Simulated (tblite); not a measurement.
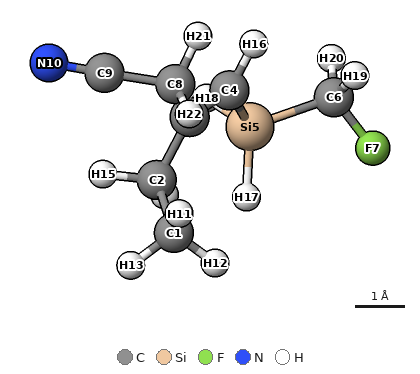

The input geometry (ball-and-stick view, seen at a tilt; atoms are numbered from 1 in the order of the input). Bond lengths as drawn: C–C 1.32 to 1.52 Å, C–F 1.37 Å, C–H 1.10 to 1.12 Å, C–N 1.17 Å, C–Si 1.83 to 1.88 Å and H–Si 1.46 to 1.47 Å.

**Run report: C7H12FNSi, geometry relaxation (part 1 of 3)**

C7H12FNSi, computed with GFN2-xTB geometry optimisation, gas phase (tblite 0.8.0).

It belongs to a series of runs on one base structure; here: H on C replaced by CH2CN.

**What the program printed**
```
step      E/eV     max force
  0    -827.08864    2.826
  1    -827.16492    7.258
  2    -827.31577    2.212
  3    -827.40389    0.896
  4    -827.44770    0.331
  5    -827.48897    0.832
  6    -827.50771    0.467
  7    -827.52847    0.297
  8    -827.55042    0.495
  9    -827.56663    0.440
 10    -827.58006    0.267
 11    -827.59127    0.247
 12    -827.60058    0.327
 13    -827.60775    0.214
 14    -827.61365    0.226
 15    -827.61948    0.208
 16    -827.62596    0.311
 17    -827.63214    0.274
 18    -827.63695    0.149
 19    -827.64054    0.137
 20    -827.64359    0.170
 21    -827.64689    0.170
 22    -827.65057    0.148
 23    -827.65412    0.150
 24    -827.65710    0.129
 25    -827.65955    0.120
 26    -827.66160    0.125
 27    -827.66348    0.125
 28    -827.66571    0.111
 29    -827.66859    0.149
 30    -827.67159    0.132
 31    -827.67388    0.106
 32    -827.67547    0.117
 33    -827.67699    0.115
 34    -827.67878    0.100
 35    -827.68071    0.100
 36    -827.68257    0.108
 37    -827.68426    0.095
 38    -827.68589    0.094
 39    -827.68751    0.099
 40    -827.68921    0.095
 41    -827.69114    0.130
 42    -827.69341    0.144
 43    -827.69601    0.168
 44    -827.69916    0.137
 45    -827.70192    0.092
 46    -827.70376    0.104
 47    -827.70537    0.090
 48    -827.70636    0.059
 49    -827.70711    0.063
 50    -827.70792    0.089
 51    -827.70889    0.119
 52    -827.70993    0.095
 53    -827.71075    0.070
 54    -827.71122    0.073
 55    -827.71179    0.073
 56    -827.71236    0.070
 57    -827.71285    0.050
 58    -827.71330    0.054
 59    -827.71391    0.078
 60    -827.71479    0.126
 61    -827.71599    0.141
 62    -827.71735    0.100
 63    -827.71855    0.068
 64    -827.71947    0.057
 65    -827.72029    0.086
 66    -827.72120    0.087
 67    -827.72219    0.115
 68    -827.72347    0.107
 69    -827.72511    0.073
 70    -827.72646    0.082
 71    -827.72773    0.078
 72    -827.72896    0.085
 73    -827.73007    0.079
 74    -827.73109    0.063
 75    -827.73187    0.067
 76    -827.73274    0.063
 77    -827.73380    0.060
 78    -827.73495    0.087
 79    -827.73631    0.090
 80    -827.73765    0.081
 81    -827.73887    0.074
 82    -827.74001    0.071
 83    -827.74082    0.099
 84    -827.74198    0.087
 85    -827.74286    0.067
 86    -827.74402    0.071
 87    -827.74463    0.084
 88    -827.74642    0.100
 89    -827.74754    0.071
 90    -827.74830    0.075
 91    -827.74889    0.053
 92    -827.74948    0.053
 93    -827.75021    0.046
 94    -827.75055    0.044
 95    -827.75085    0.029
 96    -827.75106    0.030
 97    -827.75128    0.038
 98    -827.75150    0.043
 99    -827.75177    0.041
100    -827.75210    0.041
101    -827.75247    0.047
102    -827.75284    0.041
103    -827.75318    0.037
104    -827.75351    0.041
105    -827.75384    0.049
106    -827.75408    0.139
107    -827.75430    0.065
108    -827.75448    0.028
109    -827.75462    0.028
110    -827.75481    0.063
111    -827.75505    0.056
112    -827.75527    0.048
113    -827.75541    0.023
114    -827.75550    0.022
115    -827.75558    0.023
116    -827.75568    0.021
117    -827.75576    0.019
118    -827.75582    0.020
119    -827.75588    0.019
120    -827.75594    0.018
121    -827.75600    0.014
122    -827.75605    0.016
123    -827.75611    0.017
124    -827.75619    0.021
125    -827.75628    0.024
126    -827.75638    0.019
127    -827.75648    0.028
128    -827.75659    0.034
129    -827.75672    0.031
130    -827.75685    0.029
131    -827.75697    0.021
132    -827.75708    0.026
133    -827.75720    0.033
134    -827.75731    0.030
135    -827.75743    0.023
136    -827.75752    0.020
137    -827.75761    0.019
138    -827.75771    0.022
139    -827.75782    0.024
140    -827.75794    0.021
141    -827.75806    0.021
142    -827.75818    0.022
143    -827.75829    0.019
144    -827.75840    0.020
145    -827.75849    0.019
146    -827.75857    0.024
147    -827.75867    0.043
148    -827.75878    0.031
149    -827.75894    0.023
150    -827.75905    0.034
151    -827.75914    0.021
152    -827.75923    0.035
153    -827.75933    0.024
154    -827.75942    0.016
155    -827.75948    0.020
156    -827.75953    0.020
157    -827.75959    0.016
158    -827.75965    0.016
159    -827.75970    0.012
160    -827.75973    0.011
161    -827.75976    0.010
162    -827.75979    0.009
```

**Trajectory as extended XYZ (Å, eV, eV/Å), 22 of the 163 frames kept, from step=0 to step=162**
```
22
Properties=species:S:1:pos:R:3:forces:R:3 step=0 energy=-827.08864
C    -1.9923   -1.5207    0.0817   -1.2600  -0.5580  -0.2910
C    -1.2350   -0.4327   -0.6656   -0.9410   0.7180  -0.4530
C    -0.5466    0.5131    0.2804    0.0020  -0.3670  -0.3020
C     0.7682    0.6502    0.2218    0.1260   0.9760   1.2930
Si    1.8432   -0.2925   -0.9136    0.2640  -0.1440  -1.3590
C     3.5060   -0.4356   -0.0479    0.2610   0.8360   0.3950
F     3.9441   -1.7339   -0.0604    0.4860   0.1370  -0.0830
C    -1.3721    1.3262    1.2597   -0.4550   0.6330  -1.5640
C    -2.2857    2.1101    0.3968   -1.3020   1.0000  -0.5590
N    -2.9942    2.7448   -0.2763    1.7460  -1.5690   1.5740
H    -2.4491   -1.1410    1.0290    0.6470  -0.5280  -0.7130
H    -1.4095   -2.4427    0.2229   -0.1420   0.5720   0.2910
H    -2.8584   -1.7867   -0.5704    0.5180  -0.1480   0.5630
H    -0.5518   -0.8363   -1.4393   -0.5040   0.2520   0.7250
H    -2.0301    0.1193   -1.2385    0.7210  -0.0250   0.4370
H     1.2669    1.3481    0.9310   -0.3820  -0.4270  -0.4790
H     1.3291   -1.6025   -1.2918    0.2770  -0.1880   0.0520
H     2.0655    0.5467   -2.1041   -0.0500  -0.1030  -0.1010
H     3.3760   -0.1429    1.0057    0.3420  -0.1840  -0.0920
H     4.2371    0.2808   -0.5049   -0.1470  -1.0040   0.3650
H    -0.6928    2.0529    1.7221   -0.3410  -0.2540   0.3550
H    -1.9290    0.6945    1.9606    0.1320   0.3750  -0.0540
22
Properties=species:S:1:pos:R:3:forces:R:3 step=8 energy=-827.55042
C    -2.0544   -1.5351    0.0504    0.1300   0.1010   0.1100
C    -1.3103   -0.3938   -0.6627   -0.0270  -0.1760   0.0630
C    -0.5488    0.5087    0.2619    0.0010   0.0070  -0.0060
C     0.7743    0.6367    0.2329   -0.2460  -0.1460  -0.2380
Si    1.8675   -0.2806   -0.9836    0.1610   0.0620   0.1010
C     3.5203   -0.4189   -0.0209    0.1710  -0.1090  -0.0610
F     4.0207   -1.7059   -0.0677   -0.0490  -0.0810   0.0470
C    -1.3783    1.3518    1.2016   -0.0990   0.0130   0.2000
C    -2.3129    2.1252    0.4277   -0.2030   0.3000  -0.3380
N    -3.0007    2.7348   -0.2573    0.1620  -0.2010   0.3220
H    -2.4259   -1.1973    1.0134   -0.2220  -0.0160  -0.0230
H    -1.3931   -2.3795    0.2525   -0.0120   0.1300  -0.1390
H    -2.8919   -1.8745   -0.5570    0.1050  -0.0230   0.0950
H    -0.6132   -0.8255   -1.3766   -0.1310   0.0620  -0.1140
H    -2.0254    0.2134   -1.2206   -0.0870   0.0270   0.0420
H     1.2326    1.3380    0.9155    0.0970   0.0430   0.0460
H     1.4077   -1.6380   -1.2879    0.1690   0.0180  -0.0210
H     2.0607    0.5492   -2.1864   -0.0120  -0.1470   0.0480
H     3.4318   -0.1600    1.0390    0.0340  -0.0480  -0.0700
H     4.2957    0.1965   -0.4716    0.1150   0.1890   0.0280
H    -0.7408    2.0333    1.7708    0.0120   0.0490  -0.0220
H    -1.9261    0.7408    1.9257   -0.0670  -0.0520  -0.0710
22
Properties=species:S:1:pos:R:3:forces:R:3 step=15 energy=-827.61948
C    -2.0706   -1.5248    0.0662    0.0180  -0.0370   0.0170
C    -1.3629   -0.3743   -0.6536   -0.0140  -0.0580  -0.0840
C    -0.5680    0.5117    0.2531    0.0510   0.0230  -0.0350
C     0.7558    0.6219    0.1988   -0.0190  -0.0600  -0.0020
Si    1.9160   -0.2784   -0.9720    0.0360  -0.0480  -0.0330
C     3.5861   -0.4223   -0.0268    0.0000   0.0000   0.0490
F     4.0549   -1.7221   -0.0677    0.0190   0.0400  -0.0830
C    -1.3903    1.3602    1.1972   -0.0550   0.0430   0.0860
C    -2.3168    2.1537    0.4339   -0.1190   0.0510  -0.1580
N    -3.0404    2.7505   -0.2201    0.0180   0.0420   0.0840
H    -2.5031   -1.2183    1.0141    0.0170   0.0450   0.0270
H    -1.3582   -2.3247    0.2480    0.0000  -0.0170   0.1300
H    -2.8784   -1.9245   -0.5385    0.0110   0.0000  -0.1230
H    -0.6993   -0.7966   -1.4028    0.0390  -0.0130  -0.1190
H    -2.0843    0.2489   -1.1823   -0.2010   0.0290   0.0440
H     1.2279    1.3142    0.8836    0.0480   0.0940   0.0780
H     1.5271   -1.6478   -1.2924   -0.0200  -0.1030   0.0150
H     2.0680    0.4948   -2.2108    0.0640   0.0160   0.0250
H     3.4809   -0.1861    1.0339    0.0150   0.0440   0.0680
H     4.3789    0.2061   -0.4383   -0.0060  -0.0280  -0.0330
H    -0.7652    2.0331    1.7850    0.1160   0.0210   0.0340
H    -1.9686    0.7443    1.8905   -0.0160  -0.0850   0.0120
22
Properties=species:S:1:pos:R:3:forces:R:3 step=23 energy=-827.65412
C    -2.0634   -1.5258    0.0670   -0.0220  -0.0830   0.0520
C    -1.4025   -0.3603   -0.6677   -0.0380  -0.0200  -0.0440
C    -0.5821    0.5212    0.2229    0.0810  -0.0220  -0.0410
C     0.7454    0.6035    0.1855    0.0480  -0.0240  -0.0400
Si    1.9386   -0.3072   -0.9570   -0.0030  -0.0110  -0.0150
C     3.6204   -0.4191   -0.0140   -0.0460   0.0010  -0.0270
F     4.0965   -1.7152   -0.0998    0.0260   0.0390   0.0420
C    -1.4008    1.3678    1.1768    0.0230  -0.0080   0.0020
C    -2.3313    2.1833    0.4355   -0.0410   0.0080   0.0450
N    -3.0759    2.8085   -0.1661    0.0500   0.0130   0.0250
H    -2.5448   -1.2006    0.9834   -0.0900   0.0500   0.0350
H    -1.3442   -2.2948    0.3272    0.1500  -0.0110   0.0000
H    -2.8226   -1.9700   -0.5685   -0.0280  -0.0700  -0.0380
H    -0.7862   -0.7493   -1.4766    0.0340   0.0150  -0.0200
H    -2.1958    0.2470   -1.1072   -0.0290   0.0780  -0.0710
H     1.2178    1.3009    0.8709    0.0010   0.0060   0.0310
H     1.5902   -1.6972   -1.2690   -0.0510   0.0640   0.0450
H     2.1253    0.4652   -2.1979   -0.0020  -0.0390   0.0800
H     3.5376   -0.1931    1.0536    0.0030  -0.0460  -0.0300
H     4.4061    0.2137   -0.4349   -0.0660   0.0150  -0.0160
H    -0.7626    2.0147    1.7826    0.0220   0.0320  -0.0130
H    -1.9760    0.7263    1.8524   -0.0210   0.0150  -0.0030
22
Properties=species:S:1:pos:R:3:forces:R:3 step=31 energy=-827.67388
C    -2.0528   -1.5344    0.0598    0.0060   0.0050   0.0100
C    -1.4338   -0.3525   -0.6928    0.0340   0.0470   0.0100
C    -0.5917    0.5201    0.1946    0.0410   0.0090   0.0270
C     0.7375    0.5915    0.1777    0.0240  -0.0310  -0.0230
Si    1.9381   -0.3341   -0.9382   -0.0640  -0.0240  -0.0410
C     3.6226   -0.4264   -0.0082   -0.0410   0.0130  -0.0240
F     4.1516   -1.6997   -0.1028    0.0040   0.0220  -0.0150
C    -1.3920    1.3670    1.1632   -0.0300   0.0050  -0.0020
C    -2.3310    2.2001    0.4569    0.0250   0.0690   0.0060
N    -3.0670    2.8649   -0.1106   -0.0370   0.0190  -0.0290
H    -2.5997   -1.1985    0.9374    0.0060   0.0030   0.0210
H    -1.2810   -2.2312    0.3774    0.0130   0.0160   0.0110
H    -2.7606   -2.0628   -0.5748    0.0850   0.0020  -0.0640
H    -0.8328   -0.7205   -1.5243    0.0060  -0.0130   0.0200
H    -2.2415    0.2615   -1.1021    0.0010  -0.0170  -0.0270
H     1.2075    1.2811    0.8765   -0.0590  -0.0420  -0.0300
H     1.5470   -1.7159   -1.2219   -0.0110   0.0250  -0.0010
H     2.1627    0.4418   -2.1685   -0.0450  -0.0650   0.0090
H     3.5521   -0.2102    1.0611    0.0090   0.0120  -0.0200
H     4.3612    0.2434   -0.4557    0.0320  -0.0110   0.0790
H    -0.7407    2.0117    1.7597   -0.0110  -0.0400   0.0100
H    -1.9663    0.7224    1.8349    0.0120  -0.0030   0.0710
22
Properties=species:S:1:pos:R:3:forces:R:3 step=39 energy=-827.68751
C    -2.0266   -1.5334    0.0541    0.0130   0.0030  -0.0390
C    -1.4467   -0.3406   -0.7080    0.0650   0.0740   0.0100
C    -0.6094    0.5286    0.1823    0.0790   0.0330   0.0450
C     0.7209    0.5746    0.1735    0.0630   0.0140  -0.0040
Si    1.9196   -0.3663   -0.9332   -0.0620   0.0120  -0.0420
C     3.6128   -0.4237   -0.0102   -0.0360   0.0120   0.0050
F     4.1801   -1.6786   -0.1198   -0.0130  -0.0040  -0.0090
C    -1.3934    1.3759    1.1656    0.0040   0.0070   0.0060
C    -2.3265    2.2335    0.4793    0.0260  -0.0040   0.0060
N    -3.0584    2.9095   -0.0807   -0.0100   0.0080  -0.0020
H    -2.6351   -1.2114    0.8973    0.0030  -0.0290  -0.0530
H    -1.2197   -2.1627    0.4236   -0.0290  -0.0030   0.0230
H    -2.6508   -2.1203   -0.6140   -0.0120  -0.0440   0.0330
H    -0.8414   -0.7094   -1.5361    0.0130   0.0350   0.0000
H    -2.2605    0.2618   -1.1226   -0.0120  -0.0440   0.0240
H     1.1921    1.2533    0.8804   -0.0080  -0.0230  -0.0100
H     1.4898   -1.7423   -1.1969    0.0680   0.0300   0.0280
H     2.1417    0.3836   -2.1785   -0.0460  -0.0530  -0.0090
H     3.5352   -0.2197    1.0607   -0.0290  -0.0340   0.0270
H     4.3434    0.2721   -0.4309   -0.0290   0.0060  -0.0160
H    -0.7200    1.9976    1.7613   -0.0070   0.0310  -0.0070
H    -1.9574    0.7371    1.8520   -0.0400  -0.0260  -0.0150
22
Properties=species:S:1:pos:R:3:forces:R:3 step=46 energy=-827.70376
C    -1.9763   -1.5394    0.0329   -0.0240  -0.0270   0.0180
C    -1.4321   -0.3207   -0.7166    0.0040   0.0170   0.0050
C    -0.6082    0.5527    0.1842   -0.0070  -0.0220   0.0280
C     0.7226    0.5760    0.1751   -0.0040   0.0380   0.0510
Si    1.8863   -0.3947   -0.9414   -0.1000   0.0020   0.0270
C     3.5689   -0.4175   -0.0103    0.0400  -0.0240   0.0080
F     4.1801   -1.6472   -0.1541    0.0210  -0.0630  -0.0460
C    -1.3870    1.3941    1.1790    0.0030  -0.0050  -0.0710
C    -2.3104    2.2717    0.5030    0.0130  -0.0560  -0.0020
N    -3.0417    2.9577   -0.0455   -0.0020   0.0200  -0.0090
H    -2.6754   -1.2367    0.8092    0.0000  -0.0130   0.0140
H    -1.1643   -2.0975    0.4943    0.0050   0.0110  -0.0210
H    -2.5058   -2.1988   -0.6516    0.0380   0.0320  -0.0020
H    -0.8119   -0.6551   -1.5487   -0.0250   0.0090   0.0010
H    -2.2753    0.2452   -1.1224    0.0430   0.0440   0.0220
H     1.2034    1.2243    0.9030    0.0290   0.0130  -0.0490
H     1.4692   -1.7815   -1.1479    0.0270  -0.0400   0.0370
H     2.0636    0.2772   -2.2332    0.0040   0.0160  -0.0160
H     3.4768   -0.2602    1.0673   -0.0370   0.0210   0.0160
H     4.2794    0.3128   -0.4033   -0.0120   0.0520   0.0010
H    -0.7069    2.0095    1.7770   -0.0540  -0.0580   0.0100
H    -1.9656    0.7475    1.8491    0.0390   0.0330  -0.0210
```

Timing: the GFN2-xTB geometry optimisation behind this (22 atoms in its input) took 2.6 s of wall time on one thread of Arm Neoverse N1, with a peak memory of 0.18 GiB. The host was shared, so the time is rough.
